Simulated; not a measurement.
# Electron bands of 2H-WTe₂ 4 layers, 2H (AA') in an electric field

2H-WTe₂ 4 layers, 2H (AA'), with a = 3.503 Å in the plane. Computed with PBE (a plane-wave cutoff of 420 eV and 18 × 18 × 1 k-points). The field stands at right angles to the layer. Each panel has its zero at its own valence-band top.

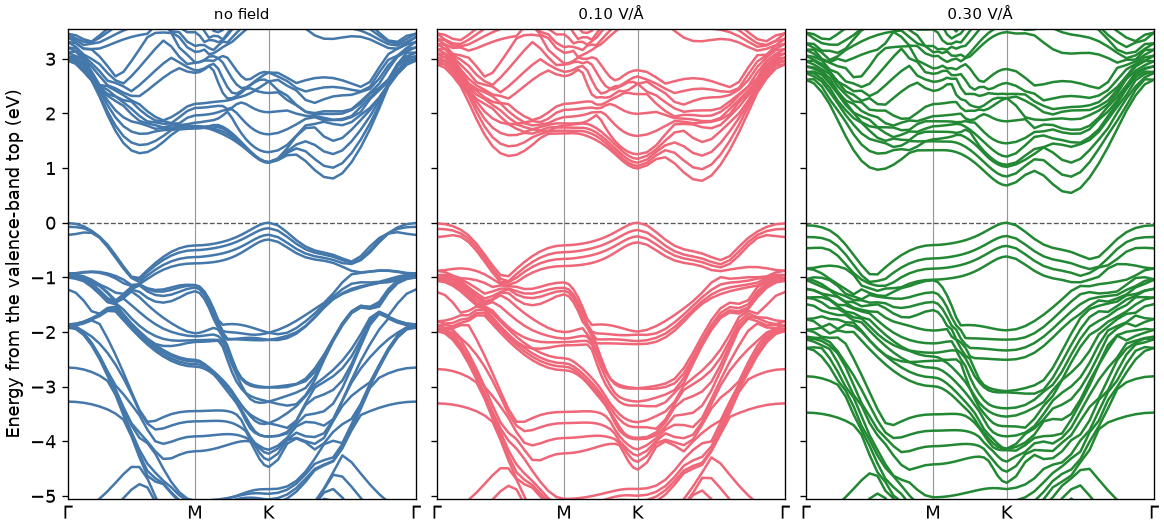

| field | gap on the path (eV) | smallest vertical gap (eV) | valence top | conduction bottom |
| --- | --- | --- | --- | --- |
| no field | 0.81 | 1.10 | K | between K and Γ (about 44 % of the way from K) |
| 0.10 V/Å | 0.77 | 0.99 | K | between K and Γ (about 44 % of the way from K) |
| 0.30 V/Å | 0.54 | 0.68 | K | between K and Γ (about 44 % of the way from K) |

The gap on this path is largest with no field, 0.81 eV, and smallest with 0.30 V/Å, 0.54 eV. Spin–orbit coupling is left out.

Wall times of the underlying runs (PBE-D3(BJ), Te2W, 12 atoms, k-mesh 18×18×1, cutoff 420 eV), all on 4 threads of Intel Xeon Platinum 8375C at 2.90GHz (Ice Lake), shared host:

| run | runs | wall time |
| --- | --- | --- |
| SCF, bands and DOS | 1 | 85 s |
| SCF and bands | 2 | 83 to 87 s each |
